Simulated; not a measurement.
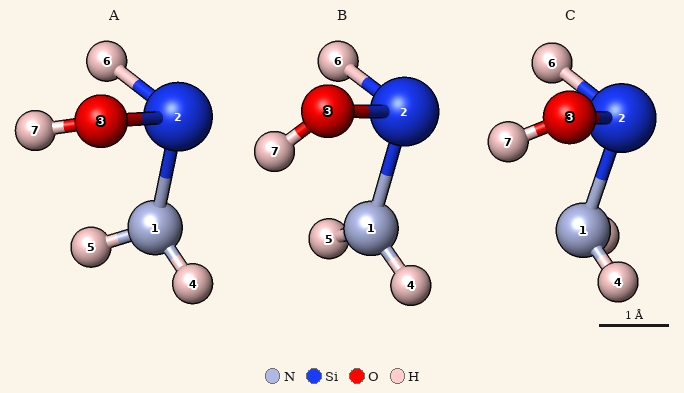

3 geometries from one relaxation of SiNH$_{4}$O (charge −1), in shuffled order. The picture is a ball-and-stick view, seen from a free direction.

The run was meant to prepare an end point of a later path (inversion) calculation, from a guessed geometry; whether the relaxed structure still is that end point isn't judged here.

Theory: RKS BLYP/6-31G. Settings: no spin polarisation; force threshold 0.015 eV/Å; at most 40 steps.

Question: Put them in the order of the run, from the start to the converged end.

Answer: C, B, A. They are steps 0, 6, 17, at +0.640 eV, +0.056 eV relative to the last. The largest move after the best rigid fit is that of H5, 0.91 Å. Largest moves by element: H 0.91 Å, N 0.45 Å, O 0.21 Å, Si 0.21 Å. Near-neighbour distances that change, for instance: Si2–O3 1.697 → 1.882 Å, Si2–H6 1.554 → 1.624 Å, N1–Si2 1.835 → 1.883 Å, O3–H7 0.962 → 0.997 Å. Among the angles between lasting bonds that change: Si2–N1–H5 109.5° → 123.5°, Si2–N1–H4 110.5° → 116.5°, O3–Si2–H6 101.8° → 96.4°. The energy falls by 0.640 eV in 13 accepted moves (17 points after the start). Largest force component: 3.1 eV/Å at the start, 0.0048 eV/Å at the end. The line search rejected the trial steps at points 4, 7, 14, 16 of the run, counted from 0. Cost: 25 s on 1 thread of Arm Neoverse V2, with other jobs on the host, peak memory 0.13 GiB.

Limits of the set-up: the basis has no diffuse functions, which an anion needs.
